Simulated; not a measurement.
# Forces in amorphous Si0.9Ge0.1 (122 atoms) up the ladder of functionals, part 2 of 3

What does exact exchange change in amorphous Si0.9Ge0.1 (122 atoms)?

Kohn-Sham DFT, PBE, PAW (set soft_2), plane waves.

The cell: 110 Si and 12 Ge. The quench rate of 200 K/ps far exceeds what a furnace or splat quench reaches. The network of bonds at the start is that of the classical potential that made the cell. Only the Γ point is sampled, in a cell whose shortest periodic width is 14 Å.

So far. Step 3 (Functional HSE06): Forces differ from the reference by 87 meV/Å r.m.s., 16 % of their size; the pressure by -1.7 GPa. It took 8.7 min and 31 cycles; the reference's time can't be set against it, since the two runs asked for unlike analyses.

In doubt: the hybrid run may have settled on a false gap or state (step 3), so the values of those runs are not to be relied on.

### Step 4. Functional r2SCAN (500 eV)

The meta-GGA r2SCAN uses the kinetic energy density as well as the density and its gradient. Besides, the cutoff goes from 420 to 500 eV.

This step: Kohn-Sham DFT, r2SCAN, PAW (set soft_2), plane waves.

input.yaml

```yaml
crystal:
  lattice:
    - [13.6169, 0.0, 0.0]
    - [0.0, 13.6169, 0.0]
    - [0.0, 0.0, 13.6169]
  atoms:
    [... the 122 atom lines of step 2 ...]
kpoints:
  mp_grid: { grid: [1, 1, 1] }
hamiltonian:
  xc: r2scan
scf:
  occupations: { method: fermi_dirac, width: 0.05 }
output:
  forces: true
  stress: true
  populations: true
  dos:
    method: { smearing: { sigma: 0.08 } }
    de: 0.1
    projected: { site_lists: { Ge: [Ge], Si: [Si] } }
  eigenvalues: true
```

Started as:

```sh
$ dft run input.yaml --threads 8 --pin off --max-ram 15872MiB --backend cpu --events-out ev --progress --plain --runs-dir out
```

Numbers of over 12 decimals in the logs are rounded to 6 here.

What it wrote:

```text
[...]
Crystal: 122 atoms, lattice volume = 2524.845 Å³
Basis set: ecut = 500 eV, 64085 PW (Γ), exchange–correlation on 400×400×400 points (64 copies of the dense FFT grid, shifted against one another)
Bands: 426, of which v1, the nominal top of the filled ones, is band 304 counted from 1 (303 counted from 0)
Symmetry: 1 space group operations
[...]
k-points: 1
[...]
SCF iter   1: F=—  HF=-121883.259559 eV  |F-HF|=—  |Δ(HF+E_count)|=         —  Δρ=5.71e-3  dr2=2.11e0  dr2_τ=5.45e-1  ethr=1.77e-3  ⟨swp⟩=6.0  Hψ=1878  notcnv=0  defer=50
[...]
SCF iter  10: F=—  HF=-121884.003154 eV  |F-HF|=—  |Δ(HF+E_count)|=   1.83e-7  Δρ=1.42e-6  dr2=2.28e-7  dr2_τ=7.52e-10  ethr=3.50e-10  ⟨swp⟩=3.0  Hψ=667  notcnv=0  defer=82
SCF iter  11: F=-121884.003154 eV  HF=-121884.003154 eV  |F-HF|=2.97e-8  |Δ(HF+E_count)|=   1.19e-8  Δρ=5.96e-7  dr2=4.38e-8  dr2_τ=1.79e-10  ethr=1.64e-11  ⟨swp⟩=13.0  Hψ=2381  notcnv=0
SCF 1 converged in 11 iterations: F = -121884.003154 eV  dr2 = 4.38e-8
[...]
SCF converged after 11 iterations
Free energy (F): -121884.003154 eV
[...]
Internal energy: -121883.669685 eV  (E = F + TS)
E sigma→0 (E₀):  -121883.836420 eV
Entropy (-TS):   -0.333468 eV (-2.733 meV/atom)
Fermi energy:    6.482256 eV
[...]
Σ components = -121884.003154   (vs F -121884.003154, Δ=0.00e0)
--- Forces (eV/Å), atoms counted from 1 ---
  atom   1  Si    -0.50431234    -0.46272903    -0.47630100
  atom   2  Si     0.13964161    -1.15214420    -0.61255096
  atom   3  Si     0.74775828    -0.25031594    -0.88060234
  atom   4  Si     0.75929625     0.72426563     0.55101358
[...]
atom 122  Ge    -0.03156337     0.69324070    -0.05261610
  max |Σ_I F_I| component: 1.49e-5 eV/Å
--- Stress (GPa, compression-positive) ---
       -1.231458      -0.598178      -0.198857
       -0.598178      -2.090724       0.321636
       -0.198857       0.321636      -2.930153
  P = ⅓ Tr σ = -2.0841 GPa (-20.841 kbar)
--- Band table (eV) ---
[...]
--- Löwdin populations: 122 sites ---
  site symbol       q [e]
     0     Si      3.9582
     1     Si      3.9691
     2     Si      3.9547
[...]
121     Ge     14.0362
  spilling = 0.009665 (of n_electrons = 608.000000)
```

The job ended after 64 s (8 threads of Arm Neoverse V1, shared host; peak memory 6.6 GiB).

Forces differ from the reference by 77 meV/Å r.m.s., 14 % of their size; the pressure by -1.3 GPa. It took 64 s and 11 cycles; the reference's time can't be set against it, since the two runs asked for unlike analyses.

### Step 5. Functional LDA

LDA has no gradient correction and tends to overbind.

This step: Kohn-Sham DFT, LDA, PAW (set soft_2), plane waves.

Changes to input.yaml since step 4:

```diff
@@ -10,3 +10,3 @@
 hamiltonian:
-  xc: r2scan
+  xc: lda
 scf:
```

What it wrote:

```text
[...]
Crystal: 122 atoms, lattice volume = 2524.845 Å³
Basis set: ecut = 420 eV, 49317 PW (Γ)
Bands: 426, of which v1, the nominal top of the filled ones, is band 304 counted from 1 (303 counted from 0)
Symmetry: 1 space group operations
[...]
k-points: 1
[...]
SCF iter   1: F=—  HF=-117499.768169 eV  |F-HF|=—  |Δ(HF+E_count)|=         —  Δρ=5.06e-3  dr2=1.59e0  ethr=1.77e-3  ⟨swp⟩=6.0  Hψ=1872  notcnv=0  defer=47
[...]
SCF iter  10: F=—  HF=-117499.504663 eV  |F-HF|=—  |Δ(HF+E_count)|=   8.18e-8  Δρ=1.41e-6  dr2=1.23e-7  ethr=1.64e-11  ⟨swp⟩=14.0  Hψ=2225  notcnv=0
SCF iter  11: F=-117499.504663 eV  HF=-117499.504663 eV  |F-HF|=1.62e-8  |Δ(HF+E_count)|=   5.29e-8  Δρ=5.66e-7  dr2=2.83e-8  ethr=1.64e-11  ⟨swp⟩=3.0  Hψ=1043  notcnv=0
SCF 1 converged in 11 iterations: F = -117499.504663 eV  dr2 = 2.83e-8
[...]
SCF converged after 11 iterations
Free energy (F): -117499.504663 eV
[...]
Internal energy: -117499.155298 eV  (E = F + TS)
E sigma→0 (E₀):  -117499.329980 eV
Entropy (-TS):   -0.349365 eV (-2.864 meV/atom)
Fermi energy:    6.250383 eV
[...]
Σ components = -117499.504663   (vs F -117499.504663, Δ=0.00e0)
--- Forces (eV/Å), atoms counted from 1 ---
  atom   1  Si    -0.47887572    -0.46190528    -0.41194623
  atom   2  Si     0.07056596    -1.03135540    -0.55330650
  atom   3  Si     0.71678026    -0.16024656    -0.77985327
  atom   4  Si     0.70486911     0.62269577     0.56374444
[...]
atom 122  Ge     0.04630443     0.55113194    -0.12466679
  max |Σ_I F_I| component: 6.60e-5 eV/Å
--- Stress (GPa, compression-positive) ---
       -3.361628      -0.530453      -0.189418
       -0.530453      -4.050614       0.335161
       -0.189418       0.335161      -4.804229
  P = ⅓ Tr σ = -4.0722 GPa (-40.722 kbar)
--- Band table (eV) ---
[...]
--- Löwdin populations: 122 sites ---
  site symbol       q [e]
     0     Si      3.9623
     1     Si      3.9714
     2     Si      3.9595
[...]
121     Ge     14.0483
  spilling = 0.009079 (of n_electrons = 608.000000)
```

Run time: 29 s. Hardware: 8 threads; peak memory 3 GiB.

Forces differ from the reference by 46 meV/Å r.m.s., 8.6 % of their size; the pressure by -3.3 GPa.

### Step 6. Functional HSE06, support functions

HSE06 mixes in a quarter of exact exchange at short range, which counters self-interaction, at a higher cost. Besides, the basis becomes support functions.

This step: Kohn-Sham DFT, HSE06, PAW (set soft_2), localised support functions (medium).

input.yaml, the sections that differ from step 5:

```yaml
hamiltonian:
  xc: hse06
scf:
  occupations: { method: fermi_dirac, width: 0.05 }
  eigensolver: { kind: { support_functions: { accuracy: medium } } }
  max_iter: 150
output:
  forces: true
  stress: true
  populations: true
  dos:
    method: { smearing: { sigma: 0.08 } }
    de: 0.1
    projected: { site_lists: { Ge: [Ge], Si: [Si] } }
# crystal, kpoints: as in step 5
```

What it wrote:

```text
Warning: scf.eigensolver.kind.support_functions: disabling space-group detection — the functions' gradient is summed over unrotated k-points, so no spatial operation reduces the k-mesh or symmetrises the density; time reversal is kept, so that k and −k are solved as one point where they differ and the mesh holds both, and exact exchange and, on two spinor components, a DFT+U term hold to it where the run has them: [...]
settings of this run that can trade accuracy for cost: scf.eigensolver.kind.support_functions [...]
[...]
Crystal: 122 atoms, lattice volume = 2524.845 Å³
Basis set: ecut = 420 eV, 49317 PW (Γ), exchange–correlation on 192×192×192 points (8 copies of the dense FFT grid, shifted against one another)
Bands: 365, of which v1, the nominal top of the filled ones, is band 304 counted from 1 (303 counted from 0)
Symmetry: 1 space group operations
k-points: 1
[...]
Eigensolver: Support functions (medium, 60×60×60 points, laid for a spacing of at most 0.228497 Å, radius 4.454277 Å, 2 species' potentials softened for the grid, 2 wholly corrected for its errors in the mean over positions, 2 with the egg-box correction, [...]
[...]
Frozen-core exchange: fock
SCF iter   1: F=—  HF=-121476.110957 eV  |F-HF|=—  |Δ(HF+E_count)|=         —  Δρ=3.80e-2  dr2=6.50e1  ethr=1.00e-1
[...]
SCF iter  15: F=—  HF=-121493.421178 eV  |F-HF|=—  |Δ(HF+E_count)|=   6.17e-4  Δρ=2.99e-6  dr2=2.92e-7  ethr=1.60e-10  κ⁻¹=2.3e-5(r=8)
SCF iter  16: F=-121493.421731 eV  HF=-121493.421732 eV  |F-HF|=1.89e-7  |Δ(HF+E_count)|=   5.53e-4  Δρ=1.68e-6  dr2=8.96e-8  ethr=4.79e-11
No other occupation of the levels around the gap (0.076 eV) was tried. Of the excitations found among 13 occupied and 13 unoccupied levels over 1.01 eV the one that comes closest to being self-consistent, from an occupied level near Si atom 20 (77 % of it band 303) into an unoccupied one near Si atom 14 (75 % of it band 304), [...]
SCF 1 converged in 16 iterations: F = -121493.435721 eV  dr2 = 8.96e-8
[...]
output.dos: on the support functions the solved levels are converged up to 1.886 eV from the Fermi level, so that the curves end at 1.425 eV, below the run's highest bands: a larger scf.n_extra_bands or scf.max_iter (beside forces or a stress its default or more) can extend them
SCF converged after 16 iterations
[...]
Free energy (F): -121493.435721 eV
Frozen-core exchange: fock
[...]
Internal energy: -121493.197021 eV  (E = F + TS)
E sigma→0 (E₀):  -121493.316371 eV
Entropy (-TS):   -0.238700 eV (-1.957 meV/atom)
Fermi energy:    6.459589 eV
[...]
Σ components = -121493.435721   (vs F -121493.435721, Δ=0.00e0)
Long-range exchange: its coarse grid errs by some 2.3e-3 eV a cell, by an estimate without the compensation charges of PAW files and what lies past its reach
--- Forces (eV/Å), atoms counted from 1 ---
  atom   1  Si    -0.50411601    -0.45755725    -0.47902503
  atom   2  Si     0.06575269    -1.18335617    -0.56092140
  atom   3  Si     0.84583284    -0.20328159    -0.88243211
  atom   4  Si     0.82061352     0.75326833     0.64766557
[...]
atom 122  Ge    -0.05057341     0.71501402    -0.12109839
  max |Σ_I F_I| component: 5.16e-3 eV/Å
--- Stress (GPa, compression-positive) ---
       -1.608320      -0.622285      -0.186468
       -0.622285      -2.441412       0.284733
       -0.186467       0.284732      -3.298108
  P = ⅓ Tr σ = -2.4493 GPa (-24.493 kbar)
--- Band table (eV) ---
[...]
guard bands above this table: 26 of the run's 365 bands (output.publish_guard_bands: true publishes all)
--- Löwdin populations: 122 sites ---
  site symbol       q [e]
     0     Si      3.9598
     1     Si      3.9750
     2     Si      3.9507
[...]
121     Ge     14.0095
  spilling = 0.009347 (of n_electrons = 608.000000)
[...]
```

The job ended after 8.7 min (8 threads; peak memory 13 GiB; 68 min of CPU time).

The program notes that the band table was not solved further than the SCF left it and it switched symmetry off.

Keys that differ from the reference: hamiltonian.xc = "hse06", support_functions.accuracy = "medium" and scf.max_iter = 150.

Forces differ from the reference by 87 meV/Å r.m.s., 16 % of their size; the pressure by -1.7 GPa. It took 8.7 min and 16 cycles; the reference's time can't be set against it, since the two runs asked for unlike analyses. The two runs also began from different starting densities, which bears on cycles and time. Against plane waves with the same functional the forces differ by 0.28 meV/Å r.m.s.

### Step 7. Functional PBEsol

PBEsol restores the gradient expansion of exchange for slowly varying densities and usually gives shorter bonds in solids than PBE.

This step: Kohn-Sham DFT, PBEsol, PAW (set soft_2), plane waves.

input.yaml, the sections that differ from step 6:

```yaml
hamiltonian:
  xc: pbesol
scf:
  occupations: { method: fermi_dirac, width: 0.05 }
output:
  forces: true
  stress: true
  populations: true
  dos:
    method: { smearing: { sigma: 0.08 } }
    de: 0.1
    projected: { site_lists: { Ge: [Ge], Si: [Si] } }
  eigenvalues: true
# crystal, kpoints: as in step 6
```

What it wrote:

```text
[...]
Crystal: 122 atoms, lattice volume = 2524.845 Å³
Basis set: ecut = 420 eV, 49317 PW (Γ), exchange–correlation on 192×192×192 points (8 copies of the dense FFT grid, shifted against one another)
Bands: 426, of which v1, the nominal top of the filled ones, is band 304 counted from 1 (303 counted from 0)
Symmetry: 1 space group operations
[...]
k-points: 1
[...]
SCF iter   1: F=—  HF=-119367.511223 eV  |F-HF|=—  |Δ(HF+E_count)|=         —  Δρ=4.07e-3  dr2=1.48e0  ethr=1.77e-3  ⟨swp⟩=6.0  Hψ=1872  notcnv=0  defer=48
[...]
SCF iter  10: F=—  HF=-119367.290523 eV  |F-HF|=—  |Δ(HF+E_count)|=   1.36e-7  Δρ=1.74e-6  dr2=2.03e-7  ethr=1.15e-10  ⟨swp⟩=2.0  Hψ=662  notcnv=0  defer=77
SCF iter  11: F=-119367.290523 eV  HF=-119367.290523 eV  |F-HF|=2.36e-8  |Δ(HF+E_count)|=   3.82e-8  Δρ=7.81e-7  dr2=4.94e-8  ethr=1.64e-11  ⟨swp⟩=14.0  Hψ=2022  notcnv=0
SCF 1 converged in 11 iterations: F = -119367.290523 eV  dr2 = 4.94e-8
[...]
SCF converged after 11 iterations
Free energy (F): -119367.290523 eV
[...]
Internal energy: -119366.940576 eV  (E = F + TS)
E sigma→0 (E₀):  -119367.115550 eV
Entropy (-TS):   -0.349947 eV (-2.868 meV/atom)
Fermi energy:    6.389047 eV
[...]
Σ components = -119367.290523   (vs F -119367.290523, Δ=0.00e0)
--- Forces (eV/Å), atoms counted from 1 ---
  atom   1  Si    -0.53573204    -0.52328971    -0.44489368
  atom   2  Si     0.00196376    -1.00515720    -0.57504484
  atom   3  Si     0.72563680    -0.14822693    -0.78286537
  atom   4  Si     0.71959521     0.58924520     0.59263949
[...]
atom 122  Ge     0.02769041     0.50269294    -0.15284359
  max |Σ_I F_I| component: 1.10e-5 eV/Å
--- Stress (GPa, compression-positive) ---
       -2.063310      -0.534912      -0.195017
       -0.534912      -2.736453       0.353370
       -0.195017       0.353370      -3.446542
  P = ⅓ Tr σ = -2.7488 GPa (-27.488 kbar)
--- Band table (eV) ---
[...]
--- Löwdin populations: 122 sites ---
  site symbol       q [e]
     0     Si      3.9620
     1     Si      3.9731
     2     Si      3.9586
[...]
121     Ge     14.0353
  spilling = 0.009212 (of n_electrons = 608.000000)
```

It took 32 s on 8 threads; peak memory 3.2 GiB.

Forces differ from the reference by 25 meV/Å r.m.s., 4.6 % of their size; the pressure by -2.0 GPa.

### Step 8. All settings compared

Each row is set against the plane-wave reference (Kohn-Sham DFT, PBE, PAW (set soft_2), plane waves; r.m.s. force component 0.533 eV/Å). Times are for 8 threads of Arm Neoverse V1, shared host. The reference's time includes grids, which some other runs skip.

| run | Δ force, r.m.s. (meV/Å) | share of r.m.s. force (%) | Δ pressure (GPa) | cycles | time | host memory (GiB) |
| --- | --- | --- | --- | --- | --- | --- |
| reference | - | - | - | 11 | 31 s | 3.2 |
| functional HSE06 | 87.3 | 16.4 | -1.67 | 31 | 8.7 min | 9.2 |
| functional r2SCAN (500 eV) | 76.6 | 14.4 | -1.30 | 11 | 64 s | 6.6 |
| functional LDA | 45.8 | 8.59 | -3.29 | 11 | 29 s | 3.0 |
| functional HSE06, support functions | 87.4 | 16.4 | -1.67 | 16 | 8.7 min | 13 |
| functional PBEsol | 24.7 | 4.64 | -1.97 | 11 | 32 s | 3.2 |

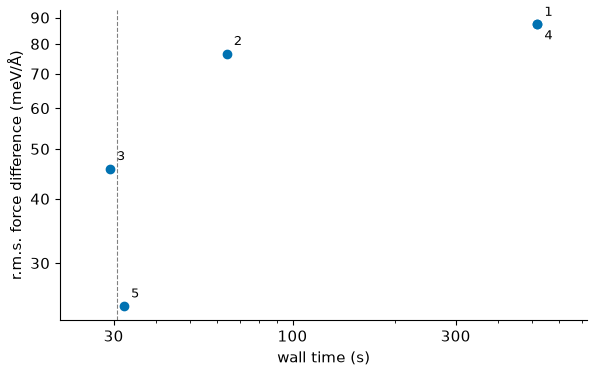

Force difference from the reference against wall time; the dashed line marks the reference's time. Points: 1 functional HSE06; 2 functional r2SCAN (500 eV); 3 functional LDA; 4 functional HSE06, support functions; 5 functional PBEsol.

### Step 9. What the reference run shows

With the settings judged, the reference run is read for its physics.

Neighbours are counted within 2.88 Å (Si-Si), 2.93 Å (Si-Ge), 2.64 Å (Ge-Ge).

Length of the force by element and coordination:

```csv
element,coordination,atoms,mean length of the force (eV/Å),spread,least,most
Ge,all,12,1.03,0.536,0.457,2.17
Ge,3,1,0.457,0,0.457,0.457
Ge,4,9,1.06,0.564,0.536,2.17
Ge,5,2,1.17,0.326,0.844,1.50
Si,all,110,0.823,0.348,0.117,1.91
Si,3,1,0.498,0,0.498,0.498
Si,4,86,0.861,0.353,0.145,1.91
Si,5,22,0.708,0.297,0.117,1.18
Si,6,1,0.410,0,0.410,0.410
```

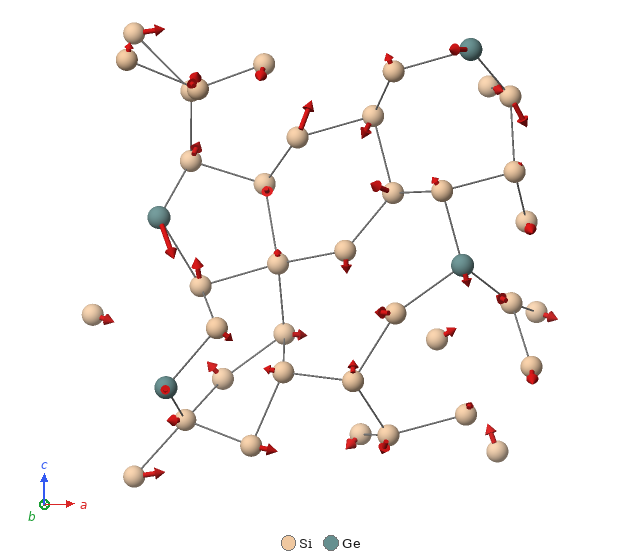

Forces as arrows; the longest in the cell is 2.17 eV/Å. Drawn is a slice 4 Å thick, seen along the normal of the ac plane. Bonds to atoms that aren't drawn are left out.

Löwdin charges by element and coordination (they lack the spilled electrons, 0.046 e an atom on average):

```csv
element,coordination,atoms,mean charge (e),spread,least,most
Ge,all,12,-0.0062,0.0318,-0.0413,0.0644
Ge,3,1,0.0159,0,0.0159,0.0159
Ge,4,9,-0.0073,0.0358,-0.0413,0.0644
Ge,5,2,-0.012,0.0031,-0.015,-0.0089
Si,all,110,0.0521,0.027,-0.0161,0.116
Si,3,1,0.0177,0,0.0177,0.0177
Si,4,86,0.0573,0.0261,-0.014,0.116
Si,5,22,0.0362,0.0189,-5.0e-4,0.0759
Si,6,1,-0.0161,0,-0.0161,-0.0161
```

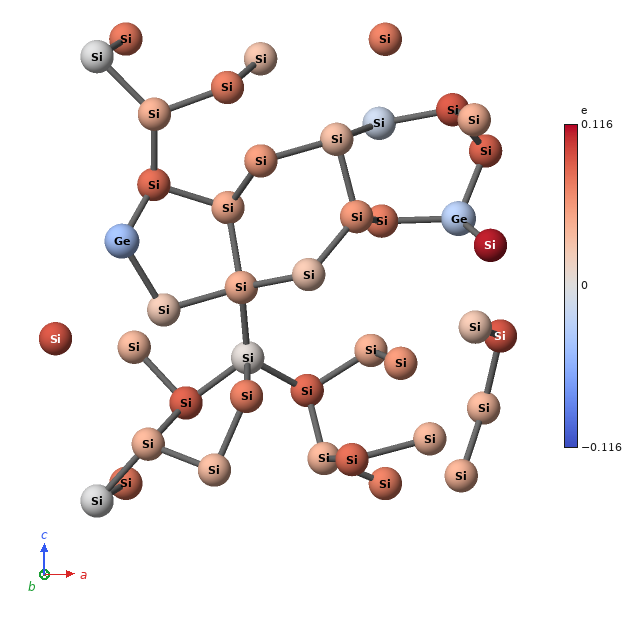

Atoms coloured by Löwdin charge. Drawn is a slice 5 Å thick, seen along the normal of the ac plane. Bonds to atoms that aren't drawn are left out.

Density of states as counts of states in windows of 1 eV (from the Fermi level), total and the larger projections:

| from (eV) | to (eV) | total | Si p | Si s | Ge p |
| --- | --- | --- | --- | --- | --- |
| -18 | -13 | 0.0 | 0.0 | 0.0 | 0.0 |
| -13 | -12 | 2.8 | 0.3 | 2.1 | 0.0 |
| -12 | -11 | 23.3 | 5.6 | 14.2 | 0.6 |
| -11 | -10 | 28.7 | 8.0 | 17.3 | 0.9 |
| -10 | -9 | 38.1 | 11.5 | 21.8 | 1.3 |
| -9 | -8 | 36.5 | 12.8 | 20.4 | 1.4 |
| -8 | -7 | 25.7 | 10.7 | 12.5 | 1.1 |
| -7 | -6 | 34.9 | 16.2 | 15.3 | 1.5 |
| -6 | -5 | 33.0 | 18.1 | 11.8 | 1.9 |
| -5 | -4 | 46.2 | 34.5 | 7.1 | 3.6 |
| -4 | -3 | 60.2 | 49.1 | 5.0 | 5.0 |
| -3 | -2 | 67.6 | 55.5 | 4.8 | 5.8 |
| -2 | -1 | 57.2 | 46.3 | 3.9 | 5.4 |
| -1 | 0 | 35.3 | 26.4 | 4.2 | 2.9 |
| 0 | 1 | 39.7 | 25.6 | 7.4 | 2.9 |
| 1 | 2 | 57.7 | 34.0 | 11.9 | 3.7 |
| 2 | 3 | 72.3 | 42.8 | 11.5 | 4.5 |

The curve was stored every 0.10 eV, coarse against its broadening of 0.08 eV, so these counts are rough.

Between -25 and -18 eV lie 120 more states.

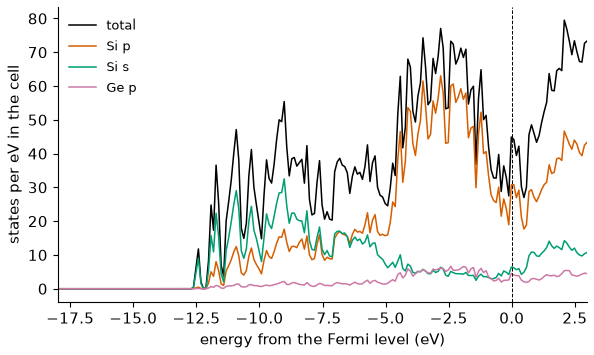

Total and projected density of states, with the broadening of the input.

The levels nearest the highest filled one (over half full), pooled over k-points and spins:

```
level less the highest filled one (eV)  occupation
                                -0.292        2.00
                                -0.257        1.99
                                -0.220        1.98
                                -0.120        1.86
                                 -0.04        1.46
                                     0         1.1
                                0.0284       0.818
                                0.0789       0.403
                                0.0993       0.287
                                 0.180       0.064
                                 0.245       0.018
                                 0.264       0.012
```

(Part 2 of 3 ends here.)

[Logs are printed without paths, hosts, clocks, repeated set-up lines and the standing remarks that a program may print on its own settings, such as how far it seeks lower states.]

[Hosts, paths, dates, database ids (printed as entryN), source tags and the programs' standing remarks are cut or masked in the printed files.]
